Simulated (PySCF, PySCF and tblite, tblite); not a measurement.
# C₅H₄O₃: telling isomers apart by computed NMR, part 3 of 4

PySCF and tblite. Atoms count from 0. Earlier steps stand in the parts before.

## 15. GFN2-xTB relaxation, isomer E, conformer 1

Job settings and geometry (Å):

```
{"job": {"xc": "GFN2-xTB", "basis": "xTB", "kind": "relax"}, "charge": 0, "multiplicity": 1}
O     -3.012100     0.599200    -0.143300
C     -2.184500    -0.281400    -0.060500
C     -0.747800    -0.044600    -0.019700
C     -0.159800     1.209100    -0.103000
O      1.194100     1.086500    -0.035300
C      1.455900    -0.234100     0.059400
O      2.744500    -0.517300     0.120300
C      0.315400    -0.972100     0.083600
H     -2.474200    -1.348700     0.018000
H     -0.549200     2.207900    -0.175800
H      3.168600     0.351000     0.072500
H      0.250300    -2.056200     0.157700
```

The program printed:

```text
step      E/eV     max force
  0    -677.78243    1.157
  1    -677.81818    0.579
  2    -677.82756    0.417
  3    -677.83459    0.362
  4    -677.84248    0.284
  5    -677.85190    0.224
  6    -677.85765    0.236
  7    -677.86310    0.203
  8    -677.86613    0.180
  9    -677.86797    0.122
 10    -677.86959    0.132
 11    -677.87107    0.108
 12    -677.87192    0.078
 13    -677.87234    0.075
 14    -677.87269    0.065
 15    -677.87307    0.051
 16    -677.87342    0.050
 17    -677.87369    0.050
 18    -677.87393    0.052
 19    -677.87414    0.062
 20    -677.87433    0.056
 21    -677.87452    0.049
 22    -677.87473    0.046
 23    -677.87495    0.042
 24    -677.87509    0.026
 25    -677.87509    0.026
 26    -677.87513    0.024
 27    -677.87518    0.018
 28    -677.87520    0.018
 29    -677.87522    0.013
 30    -677.87522    0.009
 31    -677.87523    0.006
 32    -677.87523    0.006
 33    -677.87524    0.004
 34    -677.87524    0.004
```

The energy fell by 0.093 eV, and the atoms moved 0.07 Å (root mean square).

GFN2-xTB relaxation, isomer E, conformer 2:

Job settings and geometry (Å):

```
{"job": {"xc": "GFN2-xTB", "basis": "xTB", "kind": "relax"}, "charge": 0, "multiplicity": 1}
O     -2.671600    -1.120200    -0.823800
C     -2.182300    -0.297000    -0.067500
C     -0.747300    -0.062700     0.028300
C     -0.145200     0.854000     0.859700
O      1.204100     0.826000     0.703100
C      1.448700    -0.095400    -0.265300
O      2.730300    -0.235100    -0.556200
C      0.301500    -0.666800    -0.707900
H     -2.802300     0.296300     0.621100
H     -0.508800     1.542900     1.616800
H      3.166600     0.395600     0.036500
H      0.207500    -1.438400    -1.470900
```

The program printed:

```text
step      E/eV     max force
  0    -677.73797    1.503
  1    -677.77438    1.558
  2    -677.79485    0.432
  3    -677.80118    0.384
  4    -677.80869    0.320
  5    -677.82014    0.302
  6    -677.82532    0.234
  7    -677.83121    0.150
  8    -677.83418    0.139
  9    -677.83535    0.103
 10    -677.83624    0.114
 11    -677.83729    0.101
 12    -677.83808    0.072
 13    -677.83851    0.050
 14    -677.83869    0.033
 15    -677.83869    0.033
 16    -677.83875    0.027
 17    -677.83884    0.019
 18    -677.83886    0.017
 19    -677.83890    0.015
 20    -677.83892    0.019
 21    -677.83894    0.011
 22    -677.83895    0.012
 23    -677.83896    0.012
 24    -677.83898    0.010
 25    -677.83899    0.009
 26    -677.83900    0.010
 27    -677.83901    0.015
 28    -677.83902    0.011
 29    -677.83903    0.008
 30    -677.83904    0.007
 31    -677.83904    0.006
 32    -677.83905    0.005
 33    -677.83905    0.003
```

Relaxing gained 0.101 eV and moved the atoms by 0.06 Å on average (rms).

## 16. Shieldings, isomer E, conformer 1: B3LYP/pcSseg-1 in chloroform

Job settings and geometry (Å):

```
{"job": {"xc": "B3LYP", "basis": "pcSseg-1", "solvent": "chloroform", "kind": "nmr", "pop": false}, "charge": 0, "multiplicity": 1}
O     -3.062236     0.532681    -0.141007
C     -2.185058    -0.288387    -0.051850
C     -0.760726     0.003618    -0.026824
C     -0.174412     1.240706    -0.097522
O      1.164344     1.126893    -0.046042
C      1.447926    -0.192335     0.058744
O      2.731493    -0.561763     0.126682
C      0.312260    -0.937547     0.076371
H     -2.413714    -1.369263     0.019619
H     -0.593719     2.222360    -0.182066
H      3.292724     0.223336     0.086787
H      0.242316    -2.000986     0.151081
```

The program printed:

```text
coarse grid: 11168 points
cycle   1  E = -418.2488783783  dE =  1.772e+00  |g| = 1.049e+00  |ddm| = 3.481e+00
cycle   2  E = -417.7449595535  dE =  5.039e-01  |g| = 1.910e+00  |ddm| = 3.130e+00
cycle   3  E = -418.4344410425  dE = -6.895e-01  |g| = 2.875e-01  |ddm| = 2.549e+00
cycle   4  E = -418.4494595011  dE = -1.502e-02  |g| = 9.625e-02  |ddm| = 3.000e-01
cycle   5  E = -418.4510782172  dE = -1.619e-03  |g| = 2.280e-02  |ddm| = 8.008e-02
cycle   6  E = -418.4511907676  dE = -1.126e-04  |g| = 6.680e-03  |ddm| = 2.273e-02
cycle   7  E = -418.4511986110  dE = -7.843e-06  |g| = 3.136e-03  |ddm| = 6.824e-03
final grid: 111152 points
cycle   8  E = -418.5435721417  dE = -2.998e-05  |g| = 7.447e-03  |ddm| = 3.041e-02
cycle   9  E = -418.5435408947  dE =  3.125e-05  |g| = 1.441e-02  |ddm| = 1.959e-02
cycle  10  E = -418.5435840538  dE = -4.316e-05  |g| = 1.298e-03  |ddm| = 1.361e-02
cycle  11  E = -418.5435843810  dE = -3.273e-07  |g| = 2.730e-04  |ddm| = 1.135e-03
cycle  12  E = -418.5435843929  dE = -1.189e-08  |g| = 1.537e-04  |ddm| = 3.208e-04
cycle  13  E = -418.5435843983  dE = -5.339e-09  |g| = 4.813e-05  |ddm| = 1.590e-04
cycle  14  E = -418.5435843987  dE = -4.305e-10  |g| = 1.027e-05  |ddm| = 4.643e-05
converged SCF energy = -418.5435843987

GIAO shielding tensors (ppm)
atom      isotropic    diamagn.    paramagn.     s11        s22        s33       span
  0 O     -283.535     399.557    -683.092   -855.509   -373.381    378.286   1233.795
  1 C      -11.402     241.534    -252.936    -97.569    -27.204     90.567    188.135
  2 C       45.092     262.921    -217.829    -31.234     38.074    128.436    159.669
  3 C       40.302     251.512    -211.211    -27.711     41.368    107.247    134.958
  4 O       41.752     402.042    -360.290    -67.351     -7.858    200.465    267.816
  5 C       12.690     255.098    -242.408    -56.782     31.964     62.889    119.671
  6 O      224.594     387.277    -162.683    164.753    244.519    264.511     99.759
  7 C       95.052     250.448    -155.395     42.244     82.579    160.333    118.089
  8 H       21.710      27.342      -5.632     18.806     21.678     24.645      5.839
  9 H       24.063      31.677      -7.614     20.850     25.257     26.083      5.233
 10 H       26.221      29.584      -3.363     18.502     24.127     36.035     17.533
 11 H       25.955      32.313      -6.357     23.325     26.277     28.264      4.939
```

Run time: 20 s. Hardware: 1 thread of AMD EPYC 7B13, shared host.

In short: HOMO -6.21 eV, LUMO -1.74 eV; dipole 4.05 D.

## 17. Shieldings, isomer E, conformer 2: B3LYP/pcSseg-1 in chloroform

Job settings and geometry (Å):

```
{"job": {"xc": "B3LYP", "basis": "pcSseg-1", "solvent": "chloroform", "kind": "nmr", "pop": false}, "charge": 0, "multiplicity": 1}
O     -2.677269    -1.121457    -0.827991
C     -2.179463    -0.322448    -0.078722
C     -0.756532    -0.043702     0.040158
C     -0.169412     0.861190     0.885303
O      1.166591     0.852266     0.724216
C      1.445318    -0.065334    -0.232667
O      2.724580    -0.256383    -0.571074
C      0.310882    -0.651965    -0.694429
H     -2.799569     0.288689     0.608346
H     -0.572865     1.536615     1.612397
H      3.286576     0.328239    -0.046471
H      0.222361    -1.406395    -1.445094
```

The program printed:

```text
coarse grid: 11168 points
cycle   1  E = -418.2478880039  dE =  1.772e+00  |g| = 1.054e+00  |ddm| = 3.482e+00
cycle   2  E = -417.7168029542  dE =  5.311e-01  |g| = 1.940e+00  |ddm| = 3.305e+00
cycle   3  E = -418.4364197829  dE = -7.196e-01  |g| = 2.898e-01  |ddm| = 2.707e+00
cycle   4  E = -418.4515639240  dE = -1.514e-02  |g| = 1.002e-01  |ddm| = 3.036e-01
cycle   5  E = -418.4532755738  dE = -1.712e-03  |g| = 2.242e-02  |ddm| = 8.152e-02
cycle   6  E = -418.4533827478  dE = -1.072e-04  |g| = 6.054e-03  |ddm| = 2.187e-02
cycle   7  E = -418.4533896970  dE = -6.949e-06  |g| = 2.009e-03  |ddm| = 5.416e-03
final grid: 111152 points
cycle   8  E = -418.5455794118  dE = -2.900e-05  |g| = 7.870e-03  |ddm| = 2.586e-02
cycle   9  E = -418.5455503281  dE =  2.908e-05  |g| = 1.482e-02  |ddm| = 1.814e-02
cycle  10  E = -418.5455909070  dE = -4.058e-05  |g| = 1.567e-03  |ddm| = 1.328e-02
cycle  11  E = -418.5455913845  dE = -4.775e-07  |g| = 2.879e-04  |ddm| = 1.363e-03
cycle  12  E = -418.5455913954  dE = -1.089e-08  |g| = 1.490e-04  |ddm| = 2.679e-04
cycle  13  E = -418.5455913993  dE = -3.878e-09  |g| = 4.316e-05  |ddm| = 1.375e-04
cycle  14  E = -418.5455913997  dE = -4.070e-10  |g| = 9.864e-06  |ddm| = 4.888e-05
converged SCF energy = -418.5455913997

GIAO shielding tensors (ppm)
atom      isotropic    diamagn.    paramagn.     s11        s22        s33       span
  0 O     -281.490     400.645    -682.135   -861.775   -365.855    383.162   1244.937
  1 C       -8.214     241.088    -249.302    -94.295    -24.620     94.274    188.569
  2 C       42.226     262.974    -220.748    -16.286     15.864    127.099    143.385
  3 C       32.364     251.904    -219.540    -41.962     34.088    104.966    146.928
  4 O       40.321     401.872    -361.551    -76.778      2.932    194.810    271.588
  5 C       12.212     255.355    -243.143    -57.574     32.940     61.268    118.842
  6 O      224.412     387.271    -162.859    166.191    244.548    262.496     96.305
  7 C       98.945     249.798    -150.854     41.005     90.281    165.548    124.544
  8 H       21.760      26.885      -5.126     18.961     21.407     24.911      5.950
  9 H       24.301      31.482      -7.181     21.998     25.069     25.837      3.839
 10 H       26.227      29.640      -3.413     18.481     24.132     36.069     17.588
 11 H       25.866      32.593      -6.727     22.197     26.730     28.670      6.474
```

It took 18 s on 1 thread of AMD EPYC 7B13, shared host.

Key values: HOMO -6.28 eV, LUMO -1.64 eV; dipole 5.39 D.

## 18. Averages, isomer E: properties at B3LYP/pcSseg-1 in chloroform

Job settings and geometry (Å):

```
{"job": {"study": "conf", "smiles": "O=Cc1coc(O)c1", "search": {"seed": 995, "n_embed": 90, "ff_keep": 18, "window": 2.5, "nmax": 6, "temps": [250, 298.15, 350], "t_ref": 298.15, "order": 0.001}, "level": {"nmr": {"xc": "B3LYP", "basis": "pcSseg-1", "solvent": "chloroform"}}, "kind": "conf"}, "charge": 0, "multiplicity": 1}
O     -2.677269    -1.121457    -0.827991
C     -2.179463    -0.322448    -0.078722
C     -0.756532    -0.043702     0.040158
C     -0.169412     0.861190     0.885303
O      1.166591     0.852266     0.724216
C      1.445318    -0.065334    -0.232667
O      2.724580    -0.256383    -0.571074
C      0.310882    -0.651965    -0.694429
H     -2.799569     0.288689     0.608346
H     -0.572865     1.536615     1.612397
H      3.286576     0.328239    -0.046471
H      0.222361    -1.406395    -1.445094
```

The program printed:

```text
conformer  sym    E(xTB)   E(DFT)   G(298.15 K)  weight  dipole/D
    1     Cs      0.000    1.264    1.367   0.0905    4.049
    2     Cs      0.835    0.000    0.000   0.9095    5.385

mean shielding (ppm) by class
class atoms           250 K   298.15 K      350 K
  0 O  0           -281.615   -281.675   -281.737
  1 C  1             -8.409     -8.502     -8.599
  2 C  2             42.401     42.485     42.572
  3 C  3              32.85     33.082     33.324
  4 O  4             40.409     40.451     40.494
  5 C  5             12.241     12.255     12.269
  6 O  6            224.423    224.428    224.434
  7 C  7             98.707     98.593     98.474
  8 H  8             21.757     21.755     21.754
  9 H  9             24.287      24.28     24.272
 10 H  10            26.227     26.227     26.226
 11 H  11            25.871     25.874     25.876
```

The search (ETKDG and KDG, MMFF94s, GFN2-xTB) embedded 90 structures, kept 4 distinct ones after the force field and 4 after xTB; 2 were carried on (window 2.5 kcal/mol at the search's own energies). Energies: B3LYP/pcSseg-1 in chloroform with D3(BJ).

Conformer by conformer (298 K):

```csv
no.,group,mirror pair,ΔE xTB,ΔE DFT,ΔG,weight (%),μ (D),O0–C1–C2–C3 (°),O4–C5–O6–H10 (°),"A, B, C (GHz)"
1,Cs,no,0.00,1.26,1.37,9.0,4.05,0,0,"7.52, 1.26, 1.08"
2,Cs,no,0.83,0.00,0.00,91.0,5.38,180,0,"5.94, 1.34, 1.10"
```

Energies in kcal/mol. ΔG holds xTB vibrations and rotation, symmetry numbers and mirror pairs.

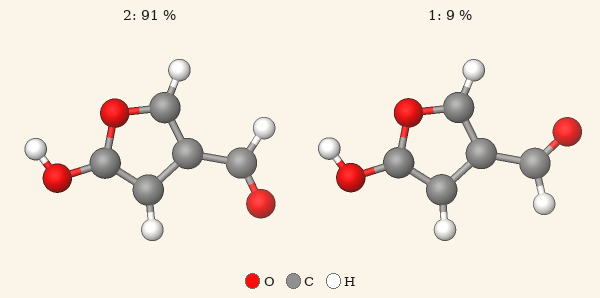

The conformers with their weights.

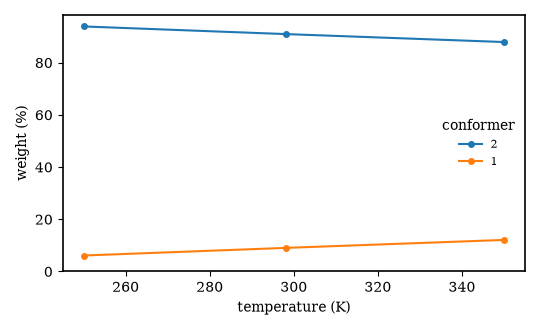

Weights against temperature.

Other ways of weighting, at the same temperature:

```csv
scheme,2,1,mean μ (D)
DFT free energy,91,9,5.26
"DFT energy, symmetry counted",89,11,5.24
DFT energy alone,89,11,5.24
"xTB energy, symmetry counted",20,80,4.31
xTB free energy,23,77,4.35
lowest conformer only,100,0,5.38
equal weights,50,50,4.72
conformers found from three starts alone,0,100,4.05
```

Shifts against references run at the same level ($^{13}$C TMS 182.6, $^{1}$H TMS 31.81 ppm of shielding), by class of atoms, at 298 K:

```csv
atoms,environment,no. 2,no. 1,average
C1,aldehyde carbonyl carbon,190.8,194.0,191.1
C5,aromatic carbon bearing oxygen,170.3,169.9,170.3
C3,aromatic CH next to the ring oxygen,150.2,142.3,149.5
C2,substituted aromatic carbon,140.3,137.5,140.1
C7,aromatic CH,83.6,87.5,84.0
H8,hydrogen on an aldehyde carbonyl carbon,10.05,10.10,10.06
H9,hydrogen on an aromatic CH next to the ring oxygen,7.51,7.75,7.53
H11,hydrogen on an aromatic CH,5.95,5.86,5.94
H10,hydrogen on a phenol-type oxygen,5.59,5.59,5.59
O0,aldehyde oxygen,-281.5 (σ),-283.5 (σ),-281.7 (σ)
O4,aromatic ring oxygen,40.3 (σ),41.8 (σ),40.5 (σ)
O6,phenol-type oxygen,224.4 (σ),224.6 (σ),224.4 (σ)
```

Effective distances for nuclear Overhauser effects, ⟨r⁻⁶⟩^(−1/6) over all pairs of two classes (Å): H8···H9 2.78; H8···H11 3.64; H10···H11 3.79.

## 19. Shieldings, isomer E, conformer 1: OPBE/cc-pVDZ

Job settings and geometry (Å):

```
{"job": {"xc": "OPBE", "basis": "cc-pVDZ", "kind": "nmr", "pop": false}, "charge": 0, "multiplicity": 1}
O     -3.030364     0.575809    -0.142339
C     -2.193721    -0.287985    -0.052150
C     -0.758761    -0.017471    -0.025276
C     -0.183805     1.226428    -0.096994
O      1.158863     1.120404    -0.045980
C      1.452282    -0.197587     0.059101
O      2.740837    -0.543030     0.125630
C      0.324998    -0.954111     0.077668
H     -2.458276    -1.363297     0.017675
H     -0.604238     2.214828    -0.182236
H      3.294087     0.249828     0.085653
H      0.259297    -2.024502     0.153221
```

The program printed:

```text
coarse grid: 11168 points
cycle   1  E = -418.2071721384  dE =  1.602e+00  |g| = 1.015e+00  |ddm| = 7.356e+00
cycle   2  E = -417.0701874612  dE =  1.137e+00  |g| = 2.410e+00  |ddm| = 5.270e+00
cycle   3  E = -418.3604011988  dE = -1.290e+00  |g| = 5.027e-01  |ddm| = 4.344e+00
cycle   4  E = -418.4140978281  dE = -5.370e-02  |g| = 1.522e-01  |ddm| = 8.773e-01
cycle   5  E = -418.4178600503  dE = -3.762e-03  |g| = 6.523e-02  |ddm| = 2.724e-01
cycle   6  E = -418.4187931458  dE = -9.331e-04  |g| = 2.382e-02  |ddm| = 1.273e-01
cycle   7  E = -418.4189257418  dE = -1.326e-04  |g| = 8.032e-03  |ddm| = 4.342e-02
cycle   8  E = -418.4189402679  dE = -1.453e-05  |g| = 2.162e-03  |ddm| = 1.237e-02
cycle   9  E = -418.4189412139  dE = -9.459e-07  |g| = 8.350e-04  |ddm| = 3.596e-03
final grid: 111152 points
cycle  10  E = -418.4227747172  dE =  8.446e-05  |g| = 3.584e-02  |ddm| = 1.373e-01
cycle  11  E = -418.4212149147  dE =  1.560e-03  |g| = 9.383e-02  |ddm| = 1.537e-01
cycle  12  E = -418.4229966594  dE = -1.782e-03  |g| = 1.239e-02  |ddm| = 1.200e-01
cycle  13  E = -418.4230279357  dE = -3.128e-05  |g| = 1.119e-03  |ddm| = 1.554e-02
cycle  14  E = -418.4230281000  dE = -1.644e-07  |g| = 7.851e-04  |ddm| = 2.441e-03
cycle  15  E = -418.4230282472  dE = -1.471e-07  |g| = 1.636e-04  |ddm| = 1.274e-03
cycle  16  E = -418.4230282535  dE = -6.273e-09  |g| = 7.262e-05  |ddm| = 3.706e-04
cycle  17  E = -418.4230282548  dE = -1.358e-09  |g| = 2.296e-05  |ddm| = 1.458e-04
cycle  18  E = -418.4230282549  dE = -1.307e-10  |g| = 7.132e-06  |ddm| = 4.339e-05
converged SCF energy = -418.4230282549

GIAO shielding tensors (ppm)
atom      isotropic    diamagn.    paramagn.     s11        s22        s33       span
  0 O     -248.831     396.951    -645.781   -807.506   -315.047    376.060   1183.566
  1 C       24.265     248.818    -224.553    -52.991     15.115    110.671    163.662
  2 C       71.306     257.120    -185.814     10.631     60.596    142.691    132.060
  3 C       70.617     257.929    -187.312     14.562     70.576    126.713    112.151
  4 O       76.486     397.106    -320.620    -16.710     35.746    210.422    227.132
  5 C       48.597     259.758    -211.161     -5.692     64.879     86.602     92.293
  6 O      237.417     383.511    -146.094    181.247    261.617    269.387     88.140
  7 C      120.624     252.566    -131.943     78.577    105.789    177.505     98.927
  8 H       21.458      28.262      -6.804     18.874     21.136     24.363      5.489
  9 H       24.161      33.027      -8.866     21.128     25.182     26.173      5.044
 10 H       27.558      31.173      -3.614     20.505     25.510     36.660     16.155
 11 H       26.316      33.242      -6.926     23.678     26.509     28.761      5.084
```

It took 23 s on 1 thread of AMD EPYC 7B13, shared host.

In short: HOMO -5.20 eV, LUMO -2.13 eV; dipole 3.51 D.

## 20. Shieldings, isomer E, conformer 2: OPBE/cc-pVDZ

Job settings and geometry (Å):

```
{"job": {"xc": "OPBE", "basis": "cc-pVDZ", "kind": "nmr", "pop": false}, "charge": 0, "multiplicity": 1}
O     -2.641975    -1.134852    -0.845172
C     -2.185029    -0.324972    -0.080600
C     -0.758780    -0.032566     0.051636
C     -0.163588     0.870769     0.894429
O      1.175503     0.851584     0.722386
C      1.442428    -0.069365    -0.236466
O      2.721300    -0.258451    -0.572938
C      0.303739    -0.649631    -0.691588
H     -2.828978     0.275351     0.598145
H     -0.553053     1.555895     1.629512
H      3.288997     0.324686    -0.049899
H      0.200635    -1.409136    -1.445470
```

The program printed:

```text
coarse grid: 11168 points
cycle   1  E = -418.2015978051  dE =  1.605e+00  |g| = 1.027e+00  |ddm| = 7.354e+00
cycle   2  E = -416.7923350196  dE =  1.409e+00  |g| = 2.625e+00  |ddm| = 5.833e+00
cycle   3  E = -418.3555721214  dE = -1.563e+00  |g| = 5.236e-01  |ddm| = 4.991e+00
cycle   4  E = -418.4100856094  dE = -5.451e-02  |g| = 2.161e-01  |ddm| = 1.011e+00
cycle   5  E = -418.4181782595  dE = -8.093e-03  |g| = 1.006e-01  |ddm| = 3.922e-01
cycle   6  E = -418.4203408397  dE = -2.163e-03  |g| = 3.561e-02  |ddm| = 1.806e-01
cycle   7  E = -418.4206612402  dE = -3.204e-04  |g| = 1.058e-02  |ddm| = 5.978e-02
cycle   8  E = -418.4206835382  dE = -2.230e-05  |g| = 4.397e-03  |ddm| = 1.874e-02
cycle   9  E = -418.4206881949  dE = -4.657e-06  |g| = 1.518e-03  |ddm| = 8.068e-03
final grid: 111152 points
cycle  10  E = -418.4242053243  dE =  1.269e-04  |g| = 3.870e-02  |ddm| = 1.315e-01
cycle  11  E = -418.4223734852  dE =  1.832e-03  |g| = 1.013e-01  |ddm| = 1.666e-01
cycle  12  E = -418.4244666191  dE = -2.093e-03  |g| = 1.339e-02  |ddm| = 1.295e-01
cycle  13  E = -418.4245033928  dE = -3.677e-05  |g| = 1.990e-03  |ddm| = 1.778e-02
cycle  14  E = -418.4245042330  dE = -8.402e-07  |g| = 8.814e-04  |ddm| = 3.884e-03
cycle  15  E = -418.4245044450  dE = -2.120e-07  |g| = 1.483e-04  |ddm| = 1.516e-03
cycle  16  E = -418.4245044498  dE = -4.782e-09  |g| = 7.298e-05  |ddm| = 3.365e-04
cycle  17  E = -418.4245044510  dE = -1.225e-09  |g| = 2.190e-05  |ddm| = 1.376e-04
cycle  18  E = -418.4245044512  dE = -1.247e-10  |g| = 6.067e-06  |ddm| = 4.131e-05
converged SCF energy = -418.4245044512

GIAO shielding tensors (ppm)
atom      isotropic    diamagn.    paramagn.     s11        s22        s33       span
  0 O     -250.959     398.128    -649.087   -824.986   -309.749    381.857   1206.843
  1 C       27.091     248.580    -221.490    -49.632     17.446    113.458    163.089
  2 C       69.032     257.129    -188.097     19.730     45.826    141.540    121.810
  3 C       66.724     257.954    -191.230      8.941     64.611    126.621    117.679
  4 O       74.414     396.864    -322.450    -28.298     51.741    199.798    228.096
  5 C       48.214     260.293    -212.079     -6.976     65.613     86.006     92.982
  6 O      237.650     383.548    -145.898    182.366    262.490    268.093     85.728
  7 C      121.309     251.922    -130.613     74.343    110.235    179.350    105.007
  8 H       21.420      27.757      -6.337     18.988     20.664     24.609      5.621
  9 H       24.550      32.736      -8.186     22.426     25.079     26.144      3.718
 10 H       27.573      31.239      -3.666     20.513     25.553     36.653     16.141
 11 H       25.972      33.594      -7.622     22.302     26.742     28.872      6.570
```

It took 22 s on 1 thread of AMD EPYC 7B13, shared host.

This run: HOMO -5.27 eV, LUMO -2.06 eV; dipole 4.28 D.

(Continued in part 4 of 4.)
